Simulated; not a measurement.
Run report: SnNH8OF, molecular dynamics (part 1 of 2)

System: SnNH8OF.
Method: RKS BHLYP-D4/def2-SVP.

It belongs to a series of runs on one base structure; here: dynamics from the highest image of the converged band. Figures and captions count atoms from 1; the log counts them from 0 in places.

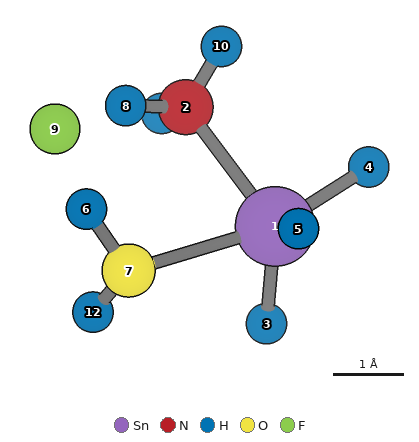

**Figure 1.** The structure as given in the input (ball-and-stick view, seen at a tilt; atoms are numbered from 1 in the order of the input). Sticks mark near contacts.

Input:
```yaml
crystal:
  periodic: [false, false, false]
  atoms:
    - { symbol: Sn, position_ang: [-0.933096, 0.903684, 0.417797] }
    - { symbol: "N", position_ang: [0.108165, -1.022541, 0.769179] }
    - { symbol: H, position_ang: [-2.174569, 0.887901, -0.750521] }
    - { symbol: H, position_ang: [-1.802572, 0.62792, 1.908774] }
    - { symbol: H, position_ang: [0.05613, 2.24307, 0.72416] }
    - { symbol: H, position_ang: [1.299785, 0.064015, -1.176567] }
    - { symbol: O, position_ang: [0.409297, 0.652948, -1.428547] }
    - { symbol: H, position_ang: [1.063451, -0.995221, 0.244177] }
    - { symbol: F, position_ang: [2.114804, -0.696132, -0.632533] }
    - { symbol: H, position_ang: [0.243465, -1.188019, 1.759419] }
    - { symbol: H, position_ang: [-0.423027, -1.808324, 0.41156] }
    - { symbol: H, position_ang: [0.038169, 0.330699, -2.2468] }
basis:
  gaussian: { orbitals: def2-SVP }
hamiltonian:
  xc: { name: BHLYP }
  dispersion: d4
md:
  timestep: 0.5
  n_steps: 120
  ensemble: nve
  temperature: 300.0
  initial_velocities: maxwell_boltzmann
  seed: 6849
```

Hardware: 2 threads of Intel Xeon @ 2.50GHz (Skylake/Cascade Lake), 16 GiB of memory available, shared host.

Launched with:
```bash
dft run input.yaml --threads 2 --pin off --max-ram 3072MiB --backend cpu --events-out ev --progress --plain --runs-dir out
```

Output:
```
Engine: dft, x86_64-unknown-linux-gnu
Functional definition: BHLYP
  parameter a = 0.5
  exchange = (1 - a)*b88_x + a*exact_x
  correlation = lyp_c
1245 factors; integrals over basis functions are off by at most 5.5e-4 eV
mean field evaluation 1: about -12199.6296 eV, gradient 5.8e1 eV
mean field evaluation 2: about -12199.4623 eV, gradient 5.8e1 eV
mean field evaluation 4: about -12205.3260 eV, gradient 2.2e0 eV
mean field evaluation 8: about -12205.4072 eV, gradient 1.1e-1 eV
mean field evaluation 16: about -12205.4072 eV, gradient 7.4e-5 eV
mean field -12205.40718116 eV, -448.5404407856 hartree, gradient 7.4e-5 eV, S^2 0.000000; 0 other end points of the search recorded, 0 dependent functions left out
the calculation of the forces begins
reference -12205.40736060 eV, -448.5404473799 hartree; 27, 27 occupied and 81, 81 virtual orbitals, 1245 factors
md step     0: t =     0.00 fs  T =   300.0 K  F+E_penalty+E_count = -12205.66812957 eV  E_kin = 0.387780 eV  conserved = -12205.28034957 eV  (25 SCF iters)
these checks for a lower state are left out or cut short: starts, cluster_reference, orbital_swaps, neighbouring_geometries, increment
1245 factors; integrals over basis functions are off by at most 6.2e-4 eV
mean field -12205.39141617 eV, -448.5398614328 hartree, gradient 2.3e-5 eV, S^2 0.000000; 0 other end points of the search recorded, 0 dependent functions left out
the calculation of the forces begins
reference -12205.39159591 eV, -448.5398680382 hartree; 27, 27 occupied and 81, 81 virtual orbitals, 1245 factors
md step     1: t =     0.50 fs  T =   288.0 K  F+E_penalty+E_count = -12205.65212777 eV  E_kin = 0.372281 eV  conserved = -12205.27984678 eV  (31 SCF iters)
[... from here on the SCF iterations and repeated set-up lines of each step are left out, up to the last step ...]
md step     2: t =     1.00 fs  T =   256.8 K  F+E_penalty+E_count = -12205.61086838 eV  E_kin = 0.331980 eV  conserved = -12205.27888811 eV  (31 SCF iters)
md step     3: t =     1.50 fs  T =   217.4 K  F+E_penalty+E_count = -12205.55893276 eV  E_kin = 0.281037 eV  conserved = -12205.27789557 eV  (32 SCF iters)
md step     4: t =     2.00 fs  T =   181.4 K  F+E_penalty+E_count = -12205.51172155 eV  E_kin = 0.234503 eV  conserved = -12205.27721884 eV  (31 SCF iters)
md step     5: t =     2.50 fs  T =   157.0 K  F+E_penalty+E_count = -12205.47990060 eV  E_kin = 0.202880 eV  conserved = -12205.27702109 eV  (32 SCF iters)
md step     6: t =     3.00 fs  T =   146.6 K  F+E_penalty+E_count = -12205.46672298 eV  E_kin = 0.189470 eV  conserved = -12205.27725262 eV  (32 SCF iters)
md step     7: t =     3.50 fs  T =   147.7 K  F+E_penalty+E_count = -12205.46864489 eV  E_kin = 0.190900 eV  conserved = -12205.27774524 eV  (32 SCF iters)
md step     8: t =     4.00 fs  T =   154.4 K  F+E_penalty+E_count = -12205.47790674 eV  E_kin = 0.199579 eV  conserved = -12205.27832734 eV  (32 SCF iters)
md step     9: t =     4.50 fs  T =   159.8 K  F+E_penalty+E_count = -12205.48538222 eV  E_kin = 0.206535 eV  conserved = -12205.27884679 eV  (32 SCF iters)
md step    10: t =     5.00 fs  T =   157.9 K  F+E_penalty+E_count = -12205.48324718 eV  E_kin = 0.204135 eV  conserved = -12205.27911232 eV  (32 SCF iters)
md step    11: t =     5.50 fs  T =   146.4 K  F+E_penalty+E_count = -12205.46809705 eV  E_kin = 0.189203 eV  conserved = -12205.27889401 eV  (32 SCF iters)
md step    12: t =     6.00 fs  T =   128.5 K  F+E_penalty+E_count = -12205.44424048 eV  E_kin = 0.166127 eV  conserved = -12205.27811351 eV  (32 SCF iters)
md step    13: t =     6.50 fs  T =   113.9 K  F+E_penalty+E_count = -12205.42429830 eV  E_kin = 0.147171 eV  conserved = -12205.27712764 eV  (32 SCF iters)
md step    14: t =     7.00 fs  T =   113.5 K  F+E_penalty+E_count = -12205.42335222 eV  E_kin = 0.146671 eV  conserved = -12205.27668100 eV  (31 SCF iters)
md step    15: t =     7.50 fs  T =   132.0 K  F+E_penalty+E_count = -12205.44794183 eV  E_kin = 0.170671 eV  conserved = -12205.27727045 eV  (27 SCF iters)
md step    16: t =     8.00 fs  T =   162.9 K  F+E_penalty+E_count = -12205.48906434 eV  E_kin = 0.210508 eV  conserved = -12205.27855681 eV  (32 SCF iters)
md step    17: t =     8.50 fs  T =   191.5 K  F+E_penalty+E_count = -12205.52717799 eV  E_kin = 0.247526 eV  conserved = -12205.27965217 eV  (32 SCF iters)
md step    18: t =     9.00 fs  T =   205.2 K  F+E_penalty+E_count = -12205.54519101 eV  E_kin = 0.265261 eV  conserved = -12205.27993032 eV  (31 SCF iters)
md step    19: t =     9.50 fs  T =   200.1 K  F+E_penalty+E_count = -12205.53802139 eV  E_kin = 0.258606 eV  conserved = -12205.27941528 eV  (31 SCF iters)
md step    20: t =    10.00 fs  T =   181.2 K  F+E_penalty+E_count = -12205.51272580 eV  E_kin = 0.234164 eV  conserved = -12205.27856140 eV  (31 SCF iters)
md step    21: t =    10.50 fs  T =   157.9 K  F+E_penalty+E_count = -12205.48195962 eV  E_kin = 0.204121 eV  conserved = -12205.27783852 eV  (31 SCF iters)
md step    22: t =    11.00 fs  T =   138.8 K  F+E_penalty+E_count = -12205.45683591 eV  E_kin = 0.179367 eV  conserved = -12205.27746853 eV  (32 SCF iters)
md step    23: t =    11.50 fs  T =   128.3 K  F+E_penalty+E_count = -12205.44328255 eV  E_kin = 0.165863 eV  conserved = -12205.27741987 eV  (32 SCF iters)
md step    24: t =    12.00 fs  T =   127.4 K  F+E_penalty+E_count = -12205.44220684 eV  E_kin = 0.164639 eV  conserved = -12205.27756765 eV  (32 SCF iters)
md step    25: t =    12.50 fs  T =   134.2 K  F+E_penalty+E_count = -12205.45124608 eV  E_kin = 0.173410 eV  conserved = -12205.27783576 eV  (31 SCF iters)
md step    26: t =    13.00 fs  T =   145.3 K  F+E_penalty+E_count = -12205.46601907 eV  E_kin = 0.187810 eV  conserved = -12205.27820956 eV  (31 SCF iters)
md step    27: t =    13.50 fs  T =   156.2 K  F+E_penalty+E_count = -12205.48059420 eV  E_kin = 0.201944 eV  conserved = -12205.27864991 eV  (31 SCF iters)
md step    28: t =    14.00 fs  T =   162.0 K  F+E_penalty+E_count = -12205.48835143 eV  E_kin = 0.209348 eV  conserved = -12205.27900355 eV  (32 SCF iters)
md step    29: t =    14.50 fs  T =   158.9 K  F+E_penalty+E_count = -12205.48445288 eV  E_kin = 0.205439 eV  conserved = -12205.27901415 eV  (32 SCF iters)
md step    30: t =    15.00 fs  T =   147.8 K  F+E_penalty+E_count = -12205.46959282 eV  E_kin = 0.191086 eV  conserved = -12205.27850675 eV  (32 SCF iters)
md step    31: t =    15.50 fs  T =   135.0 K  F+E_penalty+E_count = -12205.45218951 eV  E_kin = 0.174517 eV  conserved = -12205.27767235 eV  (32 SCF iters)
md step    32: t =    16.00 fs  T =   130.0 K  F+E_penalty+E_count = -12205.44509855 eV  E_kin = 0.167993 eV  conserved = -12205.27710514 eV  (32 SCF iters)
md step    33: t =    16.50 fs  T =   138.9 K  F+E_penalty+E_count = -12205.45680941 eV  E_kin = 0.179498 eV  conserved = -12205.27731175 eV  (27 SCF iters, 3 dispersion substeps)
md step    34: t =    17.00 fs  T =   159.4 K  F+E_penalty+E_count = -12205.48424627 eV  E_kin = 0.206098 eV  conserved = -12205.27814823 eV  (31 SCF iters, 3 dispersion substeps)
md step    35: t =    17.50 fs  T =   182.5 K  F+E_penalty+E_count = -12205.51484883 eV  E_kin = 0.235884 eV  conserved = -12205.27896441 eV  (32 SCF iters, 3 dispersion substeps)
md step    36: t =    18.00 fs  T =   198.5 K  F+E_penalty+E_count = -12205.53590626 eV  E_kin = 0.256625 eV  conserved = -12205.27928176 eV  (32 SCF iters, 3 dispersion substeps)
md step    37: t =    18.50 fs  T =   203.2 K  F+E_penalty+E_count = -12205.54178257 eV  E_kin = 0.262659 eV  conserved = -12205.27912400 eV  (32 SCF iters, 3 dispersion substeps)
md step    38: t =    19.00 fs  T =   197.5 K  F+E_penalty+E_count = -12205.53408377 eV  E_kin = 0.255313 eV  conserved = -12205.27877059 eV  (32 SCF iters, 3 dispersion substeps)
md step    39: t =    19.50 fs  T =   185.2 K  F+E_penalty+E_count = -12205.51784857 eV  E_kin = 0.239435 eV  conserved = -12205.27841384 eV  (32 SCF iters, 3 dispersion substeps)
md step    40: t =    20.00 fs  T =   170.6 K  F+E_penalty+E_count = -12205.49861328 eV  E_kin = 0.220532 eV  conserved = -12205.27808177 eV  (31 SCF iters, 3 dispersion substeps)
md step    41: t =    20.50 fs  T =   157.8 K  F+E_penalty+E_count = -12205.48171334 eV  E_kin = 0.203952 eV  conserved = -12205.27776122 eV  (32 SCF iters, 3 dispersion substeps)
md step    42: t =    21.00 fs  T =   150.7 K  F+E_penalty+E_count = -12205.47225291 eV  E_kin = 0.194747 eV  conserved = -12205.27750570 eV  (32 SCF iters, 3 dispersion substeps)
md step    43: t =    21.50 fs  T =   152.2 K  F+E_penalty+E_count = -12205.47417839 eV  E_kin = 0.196737 eV  conserved = -12205.27744146 eV  (33 SCF iters, 3 dispersion substeps)
md step    44: t =    22.00 fs  T =   163.0 K  F+E_penalty+E_count = -12205.48836607 eV  E_kin = 0.210676 eV  conserved = -12205.27769043 eV  (33 SCF iters, 3 dispersion substeps)
md step    45: t =    22.50 fs  T =   180.0 K  F+E_penalty+E_count = -12205.51087925 eV  E_kin = 0.232614 eV  conserved = -12205.27826493 eV  (33 SCF iters, 3 dispersion substeps)
md step    46: t =    23.00 fs  T =   196.5 K  F+E_penalty+E_count = -12205.53298729 eV  E_kin = 0.254003 eV  conserved = -12205.27898463 eV  (33 SCF iters, 3 dispersion substeps)
md step    47: t =    23.50 fs  T =   204.7 K  F+E_penalty+E_count = -12205.54413110 eV  E_kin = 0.264649 eV  conserved = -12205.27948219 eV  (33 SCF iters, 3 dispersion substeps)
md step    48: t =    24.00 fs  T =   199.7 K  F+E_penalty+E_count = -12205.53754549 eV  E_kin = 0.258165 eV  conserved = -12205.27938055 eV  (33 SCF iters, 3 dispersion substeps)
md step    49: t =    24.50 fs  T =   183.4 K  F+E_penalty+E_count = -12205.51568187 eV  E_kin = 0.237055 eV  conserved = -12205.27862655 eV  (33 SCF iters, 3 dispersion substeps)
md step    50: t =    25.00 fs  T =   164.7 K  F+E_penalty+E_count = -12205.49055972 eV  E_kin = 0.212860 eV  conserved = -12205.27770000 eV  (28 SCF iters, 3 dispersion substeps)
md step    51: t =    25.50 fs  T =   154.1 K  F+E_penalty+E_count = -12205.47642471 eV  E_kin = 0.199126 eV  conserved = -12205.27729890 eV  (33 SCF iters, 3 dispersion substeps)
md step    52: t =    26.00 fs  T =   156.2 K  F+E_penalty+E_count = -12205.47952627 eV  E_kin = 0.201848 eV  conserved = -12205.27767858 eV  (33 SCF iters, 3 dispersion substeps)
md step    53: t =    26.50 fs  T =   167.0 K  F+E_penalty+E_count = -12205.49429466 eV  E_kin = 0.215845 eV  conserved = -12205.27845004 eV  (33 SCF iters, 3 dispersion substeps)
md step    54: t =    27.00 fs  T =   177.7 K  F+E_penalty+E_count = -12205.50878367 eV  E_kin = 0.229722 eV  conserved = -12205.27906173 eV  (33 SCF iters, 3 dispersion substeps)
md step    55: t =    27.50 fs  T =   180.8 K  F+E_penalty+E_count = -12205.51289700 eV  E_kin = 0.233650 eV  conserved = -12205.27924702 eV  (33 SCF iters, 3 dispersion substeps)
md step    56: t =    28.00 fs  T =   173.2 K  F+E_penalty+E_count = -12205.50286165 eV  E_kin = 0.223831 eV  conserved = -12205.27903035 eV  (33 SCF iters, 3 dispersion substeps)
md step    57: t =    28.50 fs  T =   156.9 K  F+E_penalty+E_count = -12205.48130661 eV  E_kin = 0.202750 eV  conserved = -12205.27855649 eV  (33 SCF iters, 3 dispersion substeps)
md step    58: t =    29.00 fs  T =   137.1 K  F+E_penalty+E_count = -12205.45519901 eV  E_kin = 0.177207 eV  conserved = -12205.27799167 eV  (32 SCF iters, 3 dispersion substeps)
md step    59: t =    29.50 fs  T =   120.5 K  F+E_penalty+E_count = -12205.43321157 eV  E_kin = 0.155717 eV  conserved = -12205.27749440 eV  (33 SCF iters, 3 dispersion substeps)
md step    60: t =    30.00 fs  T =   112.9 K  F+E_penalty+E_count = -12205.42312084 eV  E_kin = 0.145921 eV  conserved = -12205.27720020 eV  (33 SCF iters, 3 dispersion substeps)
md step    61: t =    30.50 fs  T =   117.9 K  F+E_penalty+E_count = -12205.42954920 eV  E_kin = 0.152338 eV  conserved = -12205.27721092 eV  (33 SCF iters, 3 dispersion substeps)
md step    62: t =    31.00 fs  T =   135.2 K  F+E_penalty+E_count = -12205.45228945 eV  E_kin = 0.174709 eV  conserved = -12205.27758050 eV  (33 SCF iters, 3 dispersion substeps)
md step    63: t =    31.50 fs  T =   160.3 K  F+E_penalty+E_count = -12205.48551579 eV  E_kin = 0.207241 eV  conserved = -12205.27827493 eV  (33 SCF iters, 3 dispersion substeps)
md step    64: t =    32.00 fs  T =   185.2 K  F+E_penalty+E_count = -12205.51852547 eV  E_kin = 0.239421 eV  conserved = -12205.27910440 eV  (33 SCF iters, 3 dispersion substeps)
md step    65: t =    32.50 fs  T =   200.6 K  F+E_penalty+E_count = -12205.53894843 eV  E_kin = 0.259257 eV  conserved = -12205.27969116 eV  (33 SCF iters)
md step    66: t =    33.00 fs  T =   200.4 K  F+E_penalty+E_count = -12205.53865242 eV  E_kin = 0.259052 eV  conserved = -12205.27960065 eV  (33 SCF iters)
md step    67: t =    33.50 fs  T =   186.7 K  F+E_penalty+E_count = -12205.52005763 eV  E_kin = 0.241356 eV  conserved = -12205.27870121 eV  (28 SCF iters)
md step    68: t =    34.00 fs  T =   170.2 K  F+E_penalty+E_count = -12205.49752607 eV  E_kin = 0.220035 eV  conserved = -12205.27749064 eV  (33 SCF iters)
md step    69: t =    34.50 fs  T =   164.5 K  F+E_penalty+E_count = -12205.48954439 eV  E_kin = 0.212683 eV  conserved = -12205.27686153 eV  (33 SCF iters)
md step    70: t =    35.00 fs  T =   176.6 K  F+E_penalty+E_count = -12205.50559436 eV  E_kin = 0.228304 eV  conserved = -12205.27729080 eV  (33 SCF iters)
md step    71: t =    35.50 fs  T =   201.8 K  F+E_penalty+E_count = -12205.53919460 eV  E_kin = 0.260814 eV  conserved = -12205.27838015 eV  (33 SCF iters)
md step    72: t =    36.00 fs  T =   227.6 K  F+E_penalty+E_count = -12205.57353513 eV  E_kin = 0.294210 eV  conserved = -12205.27932471 eV  (32 SCF iters)
md step    73: t =    36.50 fs  T =   242.7 K  F+E_penalty+E_count = -12205.59337216 eV  E_kin = 0.313749 eV  conserved = -12205.27962311 eV  (32 SCF iters)
md step    74: t =    37.00 fs  T =   242.7 K  F+E_penalty+E_count = -12205.59299204 eV  E_kin = 0.313714 eV  conserved = -12205.27927795 eV  (32 SCF iters)
md step    75: t =    37.50 fs  T =   230.7 K  F+E_penalty+E_count = -12205.57675916 eV  E_kin = 0.298186 eV  conserved = -12205.27857354 eV  (32 SCF iters)
md step    76: t =    38.00 fs  T =   214.5 K  F+E_penalty+E_count = -12205.55505880 eV  E_kin = 0.277232 eV  conserved = -12205.27782687 eV  (33 SCF iters)
md step    77: t =    38.50 fs  T =   202.7 K  F+E_penalty+E_count = -12205.53934958 eV  E_kin = 0.262074 eV  conserved = -12205.27727521 eV  (33 SCF iters)
md step    78: t =    39.00 fs  T =   202.1 K  F+E_penalty+E_count = -12205.53825125 eV  E_kin = 0.261188 eV  conserved = -12205.27706292 eV  (33 SCF iters)
md step    79: t =    39.50 fs  T =   214.9 K  F+E_penalty+E_count = -12205.55508595 eV  E_kin = 0.277832 eV  conserved = -12205.27725410 eV  (32 SCF iters)
md step    80: t =    40.00 fs  T =   239.0 K  F+E_penalty+E_count = -12205.58680022 eV  E_kin = 0.308969 eV  conserved = -12205.27783098 eV  (33 SCF iters)
md step    81: t =    40.50 fs  T =   267.4 K  F+E_penalty+E_count = -12205.62432993 eV  E_kin = 0.345660 eV  conserved = -12205.27866999 eV  (33 SCF iters)
md step    82: t =    41.00 fs  T =   290.3 K  F+E_penalty+E_count = -12205.65474279 eV  E_kin = 0.375229 eV  conserved = -12205.27951341 eV  (33 SCF iters)
md step    83: t =    41.50 fs  T =   298.2 K  F+E_penalty+E_count = -12205.66547197 eV  E_kin = 0.385487 eV  conserved = -12205.27998536 eV  (33 SCF iters)
md step    84: t =    42.00 fs  T =   286.6 K  F+E_penalty+E_count = -12205.65015914 eV  E_kin = 0.370425 eV  conserved = -12205.27973404 eV  (33 SCF iters)
md step    85: t =    42.50 fs  T =   259.2 K  F+E_penalty+E_count = -12205.61374236 eV  E_kin = 0.335022 eV  conserved = -12205.27872033 eV  (28 SCF iters)
md step    86: t =    43.00 fs  T =   228.2 K  F+E_penalty+E_count = -12205.57248120 eV  E_kin = 0.295020 eV  conserved = -12205.27746124 eV  (33 SCF iters)
md step    87: t =    43.50 fs  T =   208.1 K  F+E_penalty+E_count = -12205.54579599 eV  E_kin = 0.268980 eV  conserved = -12205.27681573 eV  (33 SCF iters)
md step    88: t =    44.00 fs  T =   206.0 K  F+E_penalty+E_count = -12205.54356828 eV  E_kin = 0.266315 eV  conserved = -12205.27725376 eV  (33 SCF iters)
md step    89: t =    44.50 fs  T =   217.4 K  F+E_penalty+E_count = -12205.55938545 eV  E_kin = 0.281016 eV  conserved = -12205.27836954 eV  (33 SCF iters)
md step    90: t =    45.00 fs  T =   229.8 K  F+E_penalty+E_count = -12205.57638558 eV  E_kin = 0.297084 eV  conserved = -12205.27930131 eV  (33 SCF iters)
md step    91: t =    45.50 fs  T =   232.4 K  F+E_penalty+E_count = -12205.57989329 eV  E_kin = 0.300382 eV  conserved = -12205.27951087 eV  (33 SCF iters)
md step    92: t =    46.00 fs  T =   221.8 K  F+E_penalty+E_count = -12205.56579728 eV  E_kin = 0.286749 eV  conserved = -12205.27904819 eV  (33 SCF iters)
md step    93: t =    46.50 fs  T =   202.8 K  F+E_penalty+E_count = -12205.54036794 eV  E_kin = 0.262084 eV  conserved = -12205.27828418 eV  (33 SCF iters)
md step    94: t =    47.00 fs  T =   183.6 K  F+E_penalty+E_count = -12205.51493367 eV  E_kin = 0.237350 eV  conserved = -12205.27758348 eV  (33 SCF iters)
md step    95: t =    47.50 fs  T =   172.6 K  F+E_penalty+E_count = -12205.50023795 eV  E_kin = 0.223076 eV  conserved = -12205.27716242 eV  (33 SCF iters)
md step    96: t =    48.00 fs  T =   174.7 K  F+E_penalty+E_count = -12205.50285936 eV  E_kin = 0.225764 eV  conserved = -12205.27709547 eV  (33 SCF iters)
md step    97: t =    48.50 fs  T =   190.7 K  F+E_penalty+E_count = -12205.52384211 eV  E_kin = 0.246478 eV  conserved = -12205.27736454 eV  (33 SCF iters, 3 dispersion substeps)
md step    98: t =    49.00 fs  T =   217.4 K  F+E_penalty+E_count = -12205.55889674 eV  E_kin = 0.281003 eV  conserved = -12205.27789329 eV  (33 SCF iters, 3 dispersion substeps)
md step    99: t =    49.50 fs  T =   248.4 K  F+E_penalty+E_count = -12205.59965738 eV  E_kin = 0.321102 eV  conserved = -12205.27855563 eV  (33 SCF iters, 3 dispersion substeps)
md step   100: t =    50.00 fs  T =   275.9 K  F+E_penalty+E_count = -12205.63580342 eV  E_kin = 0.356626 eV  conserved = -12205.27917742 eV  (33 SCF iters, 3 dispersion substeps)
md step   101: t =    50.50 fs  T =   292.7 K  F+E_penalty+E_count = -12205.65793696 eV  E_kin = 0.378386 eV  conserved = -12205.27955109 eV  (33 SCF iters, 3 dispersion substeps)
```

Timing: the BHLYP-D4/def2-SVP dynamics run behind this (12 atoms in its input) took 7.9 min of wall time on 2 threads of Intel Xeon Platinum 8259CL (Skylake/Cascade Lake). The machine was shared, so the time is rough. The program was a development build.
